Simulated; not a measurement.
## What a change does: single-point calculation on C2H4ClFSi2

System: C2H4ClFSi2, SMILES F[SiH2]C#C[SiH2]Cl.
Method of the first run: RKS wB97M-V/def2-SVP.

The geometry comes from this level: PBE0-D4/def2-TZVP. Text and figures count atoms from 1; the logs count them from 0 in places.

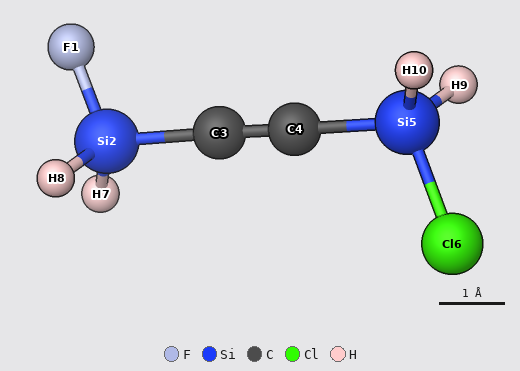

Fig. 1: The input geometry (ball-and-stick view, seen at a tilt; atoms are numbered from 1 in the order of the input).

Input file, the first run:
```yaml
crystal:
  periodic: [false, false, false]
  atoms:
    - {symbol: F, position_ang: [-0.166378, -3.108168, 1.254638]}
    - {symbol: Si, position_ang: [0.201095, -2.437116, -0.144154]}
    - {symbol: C, position_ang: [0.043421, -0.628509, 0.013645]}
    - {symbol: C, position_ang: [-0.052458, 0.579410, 0.086461]}
    - {symbol: Si, position_ang: [-0.203438, 2.389863, 0.220200]}
    - {symbol: Cl, position_ang: [0.259800, 3.233391, -1.586665]}
    - {symbol: H, position_ang: [-0.749652, -2.928726, -1.163275]}
    - {symbol: H, position_ang: [1.598657, -2.783963, -0.476917]}
    - {symbol: H, position_ang: [-1.596262, 2.743132, 0.564940]}
    - {symbol: H, position_ang: [0.748416, 2.889387, 1.234128]}
basis:
  gaussian: {orbitals: def2-SVP}
hamiltonian: {xc: {name: wB97M-V}}
output: {orbitals: {seedname: orbitals}}
```

Hardware: 4 CPU threads, shared host.

Output (the first run):
```
Functional definition: wB97M-V
  parameter omega = 0.3/bohr
  parameter cx = 0.15
  parameter cx01 = 1.007
  parameter cx10 = 0.259
  parameter css00 = 0.443
  parameter css04 = -1.437
  parameter css10 = -4.535
  parameter css20 = -3.390
  parameter css43 = 4.278
  parameter cos00 = 1.000
  parameter cos10 = 1.358
  parameter cos20 = 2.924
  parameter cos21 = -8.812
  parameter cos60 = -1.390
  parameter cos61 = 9.142
  parameter b = 6.0
  parameter c = 0.01
  gx(w, u) = 1 - cx + cx01*u + cx10*w
  gss(w, u) = css00 + css04*u^4 + css10*w + css20*w^2 + css43*w^4*u^3
  gos(w, u) = cos00 + cos10*w + (cos20 + cos21*u)*w^2 + (cos60 + cos61*u)*w^6
  exchange = spin_sum(e_x_unif_sr(omega)*gx(b97_w, b97_u_x)) + cx*exact_x_sr(omega) + exact_x_lr(omega)
  correlation = spin_sum(e_c_pw_mod_same_spin*gss(b97_w, b97_u_same))
      + integral(e_c_pw_mod_opposite_spin*gos(b97_w_opposite, b97_u_opposite)) + vv10(b, c)
1114 factors; integrals over basis functions are off by at most 1.1e-3 eV
335 factors; integrals over basis functions are off by at most 6.7e-6 eV
mean field evaluation 1: about -33115.9504 eV, gradient 3.9e1 eV
mean field evaluation 2: about -33117.2728 eV, gradient 3.4e1 eV
mean field evaluation 4: about -33119.3297 eV, gradient 1.5e0 eV
mean field evaluation 8: about -33119.3921 eV, gradient 5.6e-2 eV
mean field evaluation 16: about -33119.3921 eV, gradient 4.2e-5 eV
mean field -33119.39213057 eV, -1217.1152116682 hartree, gradient 4.2e-5 eV, S^2 0.000000; 0 other end points of the search recorded, 0 dependent functions left out
reference -33119.39217831 eV, -1217.1152134227 hartree; 35, 35 occupied and 81, 81 virtual orbitals, 1114 factors
Total energy: -33119.39217831 eV, -1217.1152134227 hartree
```

The input of the second run differs as follows (lines with − go, lines with + come):
```diff
-  gaussian: {orbitals: def2-SVP}
+  gaussian: {orbitals: "def2-QZVPP.json"}
```

What does this change do to the results?

The total energy of the second run is 395.1 kcal/mol lower, which measures the change of settings and not a stability. The HOMO goes from −10.70 to −10.80 eV. The LUMO goes from 0.56 to 0.21 eV. The basis functions go from 116 to 501.

Output (the second run):
```
Functional definition: wB97M-V
  parameter omega = 0.3/bohr
  parameter cx = 0.15
  parameter cx01 = 1.007
  parameter cx10 = 0.259
  parameter css00 = 0.443
  parameter css04 = -1.437
  parameter css10 = -4.535
  parameter css20 = -3.390
  parameter css43 = 4.278
  parameter cos00 = 1.000
  parameter cos10 = 1.358
  parameter cos20 = 2.924
  parameter cos21 = -8.812
  parameter cos60 = -1.390
  parameter cos61 = 9.142
  parameter b = 6.0
  parameter c = 0.01
  gx(w, u) = 1 - cx + cx01*u + cx10*w
  gss(w, u) = css00 + css04*u^4 + css10*w + css20*w^2 + css43*w^4*u^3
  gos(w, u) = cos00 + cos10*w + (cos20 + cos21*u)*w^2 + (cos60 + cos61*u)*w^6
  exchange = spin_sum(e_x_unif_sr(omega)*gx(b97_w, b97_u_x)) + cx*exact_x_sr(omega) + exact_x_lr(omega)
  correlation = spin_sum(e_c_pw_mod_same_spin*gss(b97_w, b97_u_same))
      + integral(e_c_pw_mod_opposite_spin*gos(b97_w_opposite, b97_u_opposite)) + vv10(b, c)
1841 factors; their error is unknown
380 factors; integrals over basis functions are off by at most 3.6e-5 eV
mean field evaluation 1: about -33131.9743 eV, gradient 4.8e1 eV
mean field evaluation 2: about -33133.4256 eV, gradient 4.3e1 eV
mean field evaluation 4: about -33136.4921 eV, gradient 2.3e0 eV
mean field evaluation 8: about -33136.5110 eV, gradient 1.7e-1 eV
mean field evaluation 16: about -33136.5240 eV, gradient 3.3e-4 eV
mean field -33136.52399931 eV, -1217.7447962319 hartree, gradient 3.0e-5 eV, S^2 0.000000; 0 other end points of the search recorded, 0 dependent functions left out
reference -33136.52407139 eV, -1217.7447988808 hartree; 35, 35 occupied and 466, 466 virtual orbitals, 1841 factors
Total energy: -33136.52407139 eV, -1217.7447988808 hartree
```

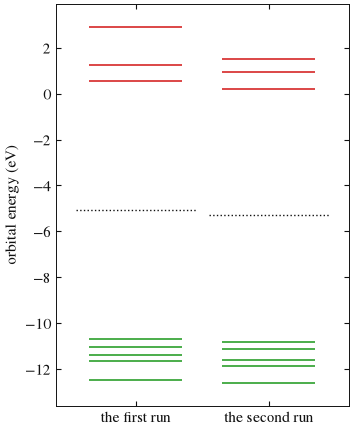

Fig. 2: The five highest filled and three lowest empty orbital energies of the two runs; the dotted lines part filled from empty levels. The HOMO–LUMO gap is 11.27 eV in the first run and 11.01 eV in the second run.

The two runs side by side:

| quantity | the first run | the second run |
| --- | --- | --- |
| outcome | converged | converged |
| total energy (hartree) | −1217.115213 | −1217.744799 |
| HOMO (eV) | −10.70 | −10.80 |
| LUMO (eV) | 0.56 | 0.21 |
| basis functions | 116 | 501 |
| wall time (shared host) | 4.1 s | 24 s |

Hardware used for the timed run behind this: 4 threads of Intel Xeon Platinum 8259CL. The machine was shared, and the program was a development build.
